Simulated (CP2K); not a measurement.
# C2H4BP (SMILES C#CBP): GFN2-xTB

Aim: the vertical ionisation energy of C2H4BP at GFN2-xTB, from 2 runs. 

The calculation is run with CP2K 2026.2.

1 further run of the same task is left out (set aside as unsound or not needed).

**1. The structure to begin with**

C2H4BP: 8 atoms, total charge 0, spin state singlet. SMILES: `C#CBP`. Geometry: relaxed at GFN2-xTB. This is one conformer, not always the lowest.

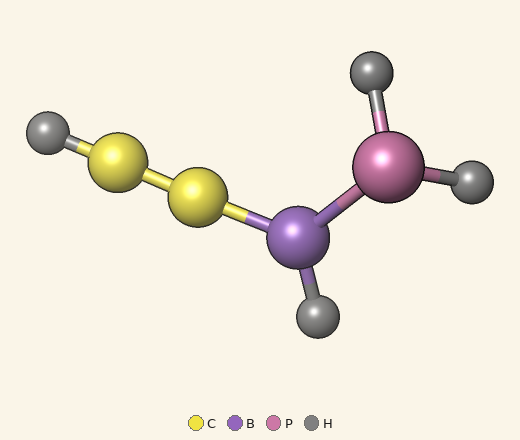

Viewed from a chosen angle; carbon yellow, boron purple, phosphorus pink, hydrogen grey.

**2. Energy and gradient at GFN2-xTB**

qs.inp

```
&GLOBAL
 PROJECT_NAME qs
 RUN_TYPE ENERGY_FORCE
 PRINT_LEVEL MEDIUM
&END GLOBAL

&FORCE_EVAL
 METHOD QUICKSTEP
 &DFT
  CHARGE 0
  MULTIPLICITY 1
  # Quickstep
  &QS
   METHOD XTB
   EPS_DEFAULT 1.0E-10
   &XTB
    GFN_TYPE TBLITE
    &TBLITE
     METHOD GFN2
    &END TBLITE
    CHECK_ATOMIC_CHARGES F
   &END XTB
  &END QS
  # isolated system
  &POISSON
   PERIODIC NONE
   POISSON_SOLVER ANALYTIC
  &END POISSON
  # SCF settings
  &SCF
   SCF_GUESS ATOMIC
   EPS_SCF 1.0E-06
   MAX_SCF 150
   ADDED_MOS 8
   &DIAGONALIZATION
    ALGORITHM STANDARD
   &END DIAGONALIZATION
   &MIXING
    METHOD DIRECT_P_MIXING
    ALPHA 0.4
   &END MIXING
   &SMEAR ON
    METHOD FERMI_DIRAC
    ELECTRONIC_TEMPERATURE [K] 300
   &END SMEAR
  &END SCF
  # extra output
  &PRINT
   &MOMENTS
    PERIODIC F
    REFERENCE COM
    MAX_MOMENT 1
   &END MOMENTS
   &MO ON
    ENERGIES T
    OCCUPATION_NUMBERS T
    NDIGITS 6
    &EACH
     QS_SCF 0
    &END EACH
    ADD_LAST NUMERIC
   &END MO
   &HIRSHFELD OFF
   &END HIRSHFELD
  &END PRINT
 &END DFT
 &SUBSYS
  # box in angstrom
  &CELL
   ABC [angstrom] 9.1 11.8 12.6
   PERIODIC NONE
  &END CELL
  &COORD
   C      0.295430     1.360750    -1.749130
   C      0.159020     0.912050    -0.636930
   B     -0.025000     0.322990     0.727590
   P      0.343430    -1.490450     1.016100
   H      0.416430     1.760890    -2.714280
   H     -0.286780     1.009700     1.641560
   H     -0.188470    -2.055810    -0.127500
   H     -0.714060    -1.820110     1.842600
  &END COORD
  &TOPOLOGY
   &CENTER_COORDINATES
   &END CENTER_COORDINATES
  &END TOPOLOGY
 &END SUBSYS
 &PRINT
  &FORCES ON
  &END FORCES
 &END PRINT
&END FORCE_EVAL
```

The run is started by

```
$ OMP_NUM_THREADS=1 cp2k.psmp -i qs.inp -o qs.out
```

Output:

```text
CP2K| version string:                                       CP2K version 2026.2
[...]
 GLOBAL| Method name                                                        CP2K
[...]
 GLOBAL| Run type                                                   ENERGY_FORCE
[...]
                             - Atoms:                                          8
[...]
                             - Spherical basis functions:                     25
[...]
 Number of electrons:                                                         20
[...]
  *** SCF run converged in    16 steps ***
[...]
  Fermi energy:                                                -0.31349007352891
[...]
 TB_DIPOLE| Moment [Debye]         -0.42446129       0.15782216      -0.27998594
 TB_DIPOLE| Derivative [a.u.]       0.00000000       0.00000000       0.00000000
[...]
 ENERGY| Total FORCE_EVAL ( QS ) energy [hartree]             -9.975875336551832
 FORCES| Atomic forces [hartree/bohr]
 FORCES|   Atom     x               y               z               |f|
 FORCES|      1  1.15260294E-05 -1.42174627E-04  1.32250399E-04   1.94516431E-04
 FORCES|      2  1.13077796E-04  5.03557681E-05 -1.97991546E-04   2.33501485E-04
 FORCES|      3 -1.24825473E-04  2.10727228E-04  3.21745643E-04   4.04360757E-04
 FORCES|      4  1.22254346E-04  4.01750016E-05 -4.23599699E-05   1.35478865E-04
 FORCES|      5 -4.36423408E-05  1.11453948E-04 -1.04572238E-04   1.58940207E-04
 FORCES|      6  6.47690562E-05 -1.82579484E-04 -2.05764566E-04   2.82611669E-04
 FORCES|      7 -9.52023910E-06  2.19370887E-05 -1.98730667E-05   3.10935619E-05
 FORCES|      8 -1.33639175E-04 -1.09894924E-04  1.16565345E-04   2.08623592E-04
 FORCES| Sum    -6.04442711E-18  4.16740210E-17  1.40553259E-16
 FORCES| Total atomic force                                       1.46725859E-16
[...]
```

Wall time 0.42 s (1 thread of Arm Neoverse N1, shared host); peak memory 0.14 GiB.

**3. The doublet cation, same level**

job.inp

```
&global
 project job
 run_type ENERGY_FORCE
 print_level MEDIUM
&end global

&force_eval
 method QS
 &dft
  charge 1
  multiplicity 2
  uks T
  &qs
   method XTB
   eps_default 1.0E-10
   &xtb
    gfn_type TBLITE
    &tblite
     method GFN2
    &end tblite
    check_atomic_charges F
   &end xtb
  &end qs
  &poisson
   periodic NONE
   poisson_solver ANALYTIC
  &end poisson
  &scf
   scf_guess ATOMIC
   eps_scf 1.0E-06
   max_scf 150
   added_mos 2
   &diagonalization
    algorithm STANDARD
   &end diagonalization
   &mixing
    method DIRECT_P_MIXING
    alpha 0.4
   &end mixing
  &end scf
  &print
   &moments
    periodic F
    reference COM
    max_moment 1
   &end moments
   &mo ON
    energies T
    occupation_numbers T
    ndigits 6
    &each
     qs_scf 0
    &end each
    add_last NUMERIC
   &end mo
   &hirshfeld OFF
   &end hirshfeld
  &end print
 &end dft
 ! atoms, cell and kinds
 &subsys
  ! box in angstrom
  &cell
   abc [angstrom] 9.1 11.8 12.6
   periodic NONE
  &end cell
  &coord
   C      0.295430     1.360750    -1.749130
   C      0.159020     0.912050    -0.636930
   B     -0.025000     0.322990     0.727590
   P      0.343430    -1.490450     1.016100
   H      0.416430     1.760890    -2.714280
   H     -0.286780     1.009700     1.641560
   H     -0.188470    -2.055810    -0.127500
   H     -0.714060    -1.820110     1.842600
  &end coord
  &topology
   &center_coordinates
   &end center_coordinates
  &end topology
 &end subsys
 &print
  &forces ON
  &end forces
 &end print
&end force_eval
```

The run is started by

```
$ OMP_NUM_THREADS=1 cp2k.psmp -i job.inp -o job.out
```

Output:

```text
CP2K| version string:                                       CP2K version 2026.2
[...]
 GLOBAL| Method name                                                        CP2K
[...]
 GLOBAL| Run type                                                   ENERGY_FORCE
[...]
                             - Atoms:                                          8
[...]
                             - Spherical basis functions:                     25
[...]
 Number of electrons:                                                         10
[...]
  *** SCF run converged in    20 steps ***
[...]
  Fermi energy:                                                -0.59573794202258
[...]
 TB_DIPOLE| Moment [Debye]         -0.63888971      -1.53554316       0.86754570
 TB_DIPOLE| Derivative [a.u.]       0.00000000       0.00000000       0.00000000
[...]
 ENERGY| Total FORCE_EVAL ( QS ) energy [hartree]             -9.493491812521961
 FORCES| Atomic forces [hartree/bohr]
 FORCES|   Atom     x               y               z               |f|
 FORCES|      1  1.51607287E-03  4.76279332E-03 -1.44176285E-02   1.52594459E-02
 FORCES|      2 -5.41032141E-03 -1.74261341E-02  2.90113765E-02   3.42724626E-02
 FORCES|      3  1.42831071E-02  2.39067934E-02 -1.01723271E-02   2.96482404E-02
 FORCES|      4 -1.54314989E-02  4.92096777E-03 -4.38856516E-03   1.67811378E-02
 FORCES|      5  5.59055207E-04  2.84230636E-03 -2.97390982E-03   4.15155246E-03
 FORCES|      6 -2.81196665E-03 -4.77294222E-03 -7.69889796E-04   5.59292984E-03
 FORCES|      7  5.23023789E-03 -7.74192722E-03 -5.55931955E-03   1.08719299E-02
 FORCES|      8  2.06531390E-03 -6.49185734E-03  9.27026339E-03   1.15042391E-02
 FORCES| Sum     3.59955121E-17 -6.07153217E-17  3.31332184E-16
 FORCES| Total atomic force                                       3.38766945E-16
[...]
```

Run time: 0.46 s. Hardware: 1 thread of Arm Neoverse N1, shared host; peak memory 0.14 GiB.

**4. What came out**

At GFN2-xTB:

```
                                                 quantity        value
                             singlet C2H4BP: total energy  -9.97588 Eh
singlet C2H4BP: dipole moment (from atomic charges alone)       0.53 D
                              singlet C2H4BP: HOMO energy    -10.27 eV
                              singlet C2H4BP: LUMO energy     -7.63 eV
                            singlet C2H4BP: HOMO–LUMO gap      2.63 eV
                 singlet C2H4BP: largest force on an atom   0.021 eV/Å
                             doublet cation: total energy  -9.49349 Eh
       doublet cation: HOMO energy (highest over α and β)    -16.41 eV
        doublet cation: LUMO energy (lowest over α and β)    -16.01 eV
                 doublet cation: largest force on an atom   1.762 eV/Å
       vertical ionisation energy (to the doublet cation)    13.126 eV
```

The vertical ionisation energy comes to 13.13 eV (303 kcal/mol). No empirical shift is applied, and without it xTB methods put this difference several eV too high. The dipole (singlet C2H4BP) comes from point charges on the atoms alone, without atomic dipoles, so it is partial.
